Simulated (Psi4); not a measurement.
## Run report: As₂, property calculation

System: As₂, SMILES [As]#[As].
Method: B3LYP/pcseg-1, RKS (Psi4 1.11).

The geometry comes from this level: GFN2-xTB.

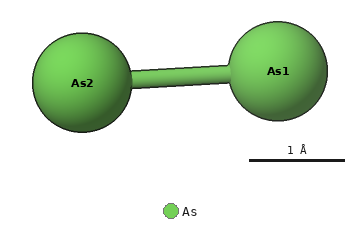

Figure 1. The structure as given in the input (ball-and-stick view, seen at a tilt; atoms are numbered from 1 in the order of the input).

### Input file (calc.py)
```python
import psi4

psi4.set_memory('1600 MB')
psi4.set_num_threads(1)
psi4.set_output_file('run.log', False)

m = psi4.geometry("""
0 1
As     0.00000000     0.00000000     0.00000000
As     0.00000000     0.00000000     3.95702981
units au
symmetry c1
""")

psi4.set_options({
    'puream': True,
    'scf_type': 'pk',
    'dft_radial_points': 99,
    'dft_spherical_points': 590,
})

E, wfn = psi4.energy('b3lyp/pcseg-1', return_wfn=True)
psi4.oeprop(wfn, 'DIPOLE', 'QUADRUPOLE', 'MULLIKEN_CHARGES', 'LOWDIN_CHARGES', title='B3LYP')
print(f'b3lyp/pcseg-1 energy: {E:.10f} Eh')
for k, v in sorted(psi4.core.scalar_variables().items()):
    print(f'{k:45s} {v:18.10f}')
```

Launched with:
```bash
python calc.py
```

### Log
```
h
    h
    h

    -----------------------------------------------------------------------

    Memory:     1.5 GiB
    Threads:    1
                ecpint, einsums, f̶o̶r̶t̶e̶, gauxc, gcp, g̶d̶m̶a̶, geometric, g̶p̶u̶_̶d̶f̶c̶c̶,
                i̶n̶t̶e̶g̶r̶a̶t̶o̶r̶x̶x̶, i̶p̶i̶, libefp, m̶d̶i̶, m̶p̶2̶d̶, m̶r̶c̶c̶, ooo,
                o̶p̶e̶n̶f̶e̶r̶m̶i̶o̶n̶p̶s̶i̶4̶, pcmsolver, p̶s̶i̶4̶f̶o̶c̶k̶c̶i̶, p̶s̶i̶x̶a̶s̶,
                p̶y̶e̶i̶n̶s̶u̶m̶s̶, r̶e̶s̶p̶, s̶i̶m̶i̶n̶t̶, s̶n̶s̶m̶p̶2̶,
                v̶2̶r̶d̶m̶_̶c̶a̶s̶s̶c̶f̶

   => Loading Basis Set <=

    Name: PCSEG-1
    Role: ORBITAL
    Keyword: BASIS

         ---------------------------------------------------------
                                   SCF
                              RKS Reference
                        1 Threads,   1525 MiB Core
         ---------------------------------------------------------

  ==> Geometry <==

    Molecular point group: c1
    Full point group: D_inf_h

    Geometry (in Bohr), charge = 0, multiplicity = 1:

       Center              X                  Y                   Z               Mass
    ------------   -----------------  -----------------  -----------------  -----------------
         AS           0.000000000000     0.000000000000    -1.978514905000    74.921594570000
         AS           0.000000000000     0.000000000000     1.978514905000    74.921594570000

  Running in c1 symmetry.

  Rotational constants: A = ************  B =      0.10263  C =      0.10263 [cm^-1]
  Rotational constants: A = ************  B =   3076.80005  C =   3076.80005 [MHz]
  Nuclear repulsion =  275.206418017861722

  Charge       = 0
  Multiplicity = 1
  Electrons    = 66
  Nalpha       = 33
  Nbeta        = 33

  ==> Algorithm <==

  SCF Algorithm Type is PK.
  DIIS enabled.
  MOM disabled.
  Fractional occupation disabled.
  Guess Type is SAD.
  Energy threshold   = 1.00e-06
  Density threshold  = 1.00e-06
  Integral threshold = 1.00e-12

  ==> Primary Basis <==

  Basis Set: PCSEG-1
    Blend: PCSEG-1
    Number of shells: 22
    Number of basis functions: 54
    Number of Cartesian functions: 58
    Spherical Harmonics?: true
    Max angular momentum: 2

  ==> DFT Potential <==

   => LibXC <=

    Version 7.1.2

   => Composite Functional: B3LYP <=

    B3LYP Hyb-GGA Exchange-Correlation Functional

    Deriv               =              1
    GGA                 =           TRUE
    Meta                =          FALSE

    Exchange Hybrid     =           TRUE
    MP2 Hybrid          =          FALSE

   => Exchange Functionals <=

    0.0800   Slater exchange
    0.7200         Becke 88

   => Exact (HF) Exchange <=

    0.2000               HF

   => Correlation Functionals <=

    0.1900   Vosko, Wilk & Nusair (VWN5_RPA)
    0.8100   Lee, Yang & Parr

   => LibXC Density Thresholds  <==

    XC_HYB_GGA_XC_B3LYP:  1.00E-15

   => Molecular Quadrature <=

    Radial Scheme          =       TREUTLER
    Pruning Scheme         =           NONE
    Nuclear Scheme         =       TREUTLER

    Blocking Scheme        =         OCTREE
    BS radius alpha        =              1
    Pruning alpha          =              1
    Radial Points          =             99
    Spherical Points       =            590
    Total Points           =         103412
    Total Blocks           =            856
    Max Points             =            256
    Max Functions          =             50
    Weights Tolerance      =       1.00E-15

  ==> Integral Setup <==

  Using in-core PK algorithm.
   Calculation information:
      Number of atoms:                   2
      Number of AO shells:              22
      Number of primitives:             64
      Number of atomic orbitals:        58
      Number of basis functions:        54

      Integral cutoff                 1.00e-12
      Number of threads:                 1

  Performing in-core PK
  Using 2206710 doubles for integral storage.
  We computed 29572 shell quartets total.
  Whereas there are 32131 unique shell quartets.

  ==> DiskJK: Disk-Based J/K Matrices <==

    J tasked:                  Yes
    K tasked:                  Yes
    wK tasked:                  No
    Memory [MiB]:             1009
    Schwarz Cutoff:          1E-12

  Cached 100.0% of DFT collocation blocks in 0.132 [GiB].

  Minimum eigenvalue in the overlap matrix is 6.2917203555E-03.
  Reciprocal condition number of the overlap matrix is 1.8916121527E-03.
    Using symmetric orthogonalization.

  ==> Pre-Iterations <==

  SCF Guess: Superposition of Atomic Densities via on-the-fly atomic UHF (no occupation information).

   -------------------------
    Irrep   Nso     Nmo
   -------------------------
     A         54      54
   -------------------------
    Total      54      54
   -------------------------

  ==> Iterations <==

                        Total Energy        Delta E     RMS |[F,P]|

   @RKS iter SAD: -4464.94394700035718   -4.46494e+03   0.00000e+00
   @RKS iter   1: -4470.71654909350309   -5.77260e+00   2.16478e-02 ADIIS/DIIS
   @RKS iter   2: -4471.12057029146763   -4.04021e-01   1.35139e-02 ADIIS/DIIS
   @RKS iter   3: -4471.34455258588332   -2.23982e-01   1.58947e-03 ADIIS/DIIS
   @RKS iter   4: -4471.35017035614965   -5.61777e-03   2.85392e-04 ADIIS/DIIS
   @RKS iter   5: -4471.35037557278702   -2.05217e-04   1.24764e-05 DIIS
   @RKS iter   6: -4471.35037593424022   -3.61453e-07   6.29429e-07 DIIS
  Energy and wave function converged.

  ==> Post-Iterations <==

   Electrons on quadrature grid:
      Ntotal   =   66.0000009659 ; deviation = 9.659e-07

    Orbital Energies [Eh]
    ---------------------

    Doubly Occupied:

       1A   -425.751773     2A   -425.751737     3A    -53.781354
       4A    -53.781353     5A    -48.100383     6A    -48.100383
       7A    -48.100378     8A    -48.100378     9A    -48.098636
      10A    -48.098608    11A     -6.989520    12A     -6.989325
      13A     -5.070012    14A     -5.070012    15A     -5.069895
      16A     -5.069895    17A     -5.067225    18A     -5.065929
      19A     -1.666661    20A     -1.661088    21A     -1.661088
      22A     -1.660995    23A     -1.660995    24A     -1.660266
      25A     -1.660266    26A     -1.655377    27A     -1.655377
      28A     -1.651576    29A     -0.667710    30A     -0.478622
      31A     -0.280943    32A     -0.266000    33A     -0.266000

    Virtual:

      34A     -0.101830    35A     -0.101830    36A      0.057185
      37A      0.189463    38A      0.277886    39A      0.277886
      40A      0.289057    41A      0.289057    42A      0.322839
      43A      0.327292    44A      0.421492    45A      0.421492
      46A      0.443449    47A      0.443449    48A      0.472723
      49A      0.472723    50A      0.479834    51A      0.630976
      52A      0.630976    53A      0.701225    54A      0.926701

    Final Occupation by Irrep:
              A
    DOCC [    33 ]
    NA   [    33 ]
    NB   [    33 ]

  @RKS Final Energy: -4471.35037593424022

   => Energetics <=

    Nuclear Repulsion Energy =            275.2064180178617221
    One-Electron Energy =               -6778.0549656255207083
    Two-Electron Energy =                2165.1594582802854347
    DFT Exchange-Correlation Energy =    -133.6612866068665539
    Empirical Dispersion Energy =           0.0000000000000000
    VV10 Nonlocal Energy =                  0.0000000000000000
    Total Energy =                      -4471.3503759342402191

Computation Completed

Properties will be evaluated at   0.000000,   0.000000,   0.000000 [a0]

Properties computed using the SCF density matrix

 Multipole Moments:

 ------------------------------------------------------------------------------------
     Multipole            Electronic (a.u.)      Nuclear  (a.u.)        Total (a.u.)
 ------------------------------------------------------------------------------------

 L = 1.  Multiply by 2.5417464519 to convert [e a0] to [Debye]
 Dipole X            :          0.0000000            0.0000000            0.0000000
 Dipole Y            :         -0.0000000            0.0000000           -0.0000000
 Dipole Z            :         -0.0000000            0.0000000           -0.0000000
 Magnitude           :                                                    0.0000000

 ------------------------------------------------------------------------------------

	total time  =          3 seconds =       0.05 minutes

Properties will be evaluated at   0.000000,   0.000000,   0.000000 [a0]

Properties computed using the B3LYP density matrix

 Multipole Moments:

 ------------------------------------------------------------------------------------
     Multipole            Electronic (a.u.)      Nuclear  (a.u.)        Total (a.u.)
 ------------------------------------------------------------------------------------

 L = 1.  Multiply by 2.5417464519 to convert [e a0] to [Debye]
 Dipole X            :          0.0000000            0.0000000            0.0000000
 Dipole Y            :         -0.0000000            0.0000000           -0.0000000
 Dipole Z            :         -0.0000000            0.0000000           -0.0000000
 Magnitude           :                                                    0.0000000

 L = 2.  Multiply by 1.3450342976 to convert [e a0^2] to [Debye ang]
 Quadrupole XX       :        -26.4774249            0.0000000          -26.4774249
 Quadrupole XY       :          0.0000000            0.0000000            0.0000000
 Quadrupole XZ       :          0.0000000            0.0000000            0.0000000
 Quadrupole YY       :        -26.4774249            0.0000000          -26.4774249
 Quadrupole YZ       :         -0.0000000            0.0000000           -0.0000000
 Quadrupole ZZ       :       -283.9164791          258.3584011          -25.5580780
 Traceless XX        :         85.8130181          -86.1194670           -0.3064490
 Traceless YY        :         85.8130181          -86.1194670           -0.3064490
 Traceless ZZ        :       -171.6260362          172.2389341            0.6128979

 ------------------------------------------------------------------------------------
  Mulliken Charges: (a.u.)
   Center  Symbol    Alpha    Beta     Spin     Total
       1    AS    16.50000 16.50000  0.00000  0.00000
       2    AS    16.50000 16.50000  0.00000 -0.00000

   Total alpha = 33.00000, Total beta = 33.00000, Total charge =  0.00000

  Lowdin Charges: (a.u.)
   Center  Symbol    Alpha    Beta     Spin     Total
       1    AS    16.50000 16.50000  0.00000  0.00000
       2    AS    16.50000 16.50000  0.00000 -0.00000

  Total alpha = 33.00000, Total beta = 33.00000, Total charge =  0.00000
```

### Standard output
```
b3lyp/pcseg-1 energy: -4471.3503759342 Eh
CURRENT ENERGY                                  -4471.3503759342
CURRENT REFERENCE ENERGY                        -4471.3503759342
DD SOLVATION ENERGY                                 0.0000000000
DFT FUNCTIONAL TOTAL ENERGY                     -4471.3503759342
DFT TOTAL ENERGY                                -4471.3503759342
DFT VV10 ENERGY                                     0.0000000000
DFT XC ENERGY                                    -133.6612866069
GRID ELECTRONS ALPHA                               33.0000004830
GRID ELECTRONS BETA                                33.0000004830
GRID ELECTRONS TOTAL                               66.0000009659
NUCLEAR REPULSION ENERGY                          275.2064180179
ONE-ELECTRON ENERGY                             -6778.0549656255
PCM POLARIZATION ENERGY                             0.0000000000
PE ENERGY                                           0.0000000000
SCF ITERATION ENERGY                            -4471.3503759342
SCF ITERATIONS                                      6.0000000000
SCF TOTAL ENERGY                                -4471.3503759342
TWO-ELECTRON ENERGY                              2165.1594582803
XC GRID RADIAL POINTS                              99.0000000000
XC GRID SPHERICAL POINTS                          590.0000000000
XC GRID TOTAL POINTS                           103412.0000000000
```

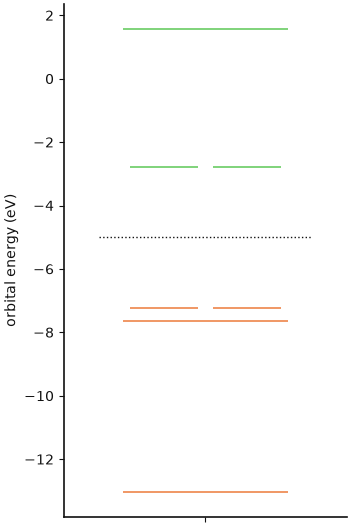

Figure 2. Orbital energies near the frontier; the dotted line parts filled from empty levels, and levels within 0.02 eV of each other stand side by side. Highest filled −7.24 eV, lowest empty −2.77 eV, 4.47 eV apart.

### Results in brief

| quantity | value |
| --- | --- |
| outcome | converged |
| total energy | −4471.350376 hartree |
| basis functions | 54 |
| HOMO | −7.24 eV |
| LUMO | −2.77 eV |
| dipole moment | 0.00 D |
| hardware | 1 thread of Intel Xeon @ 2.50GHz (Skylake/Cascade Lake), 16 GiB of memory available, shared host |
| wall time | 4.5 s |
| peak memory | 0.36 GiB |
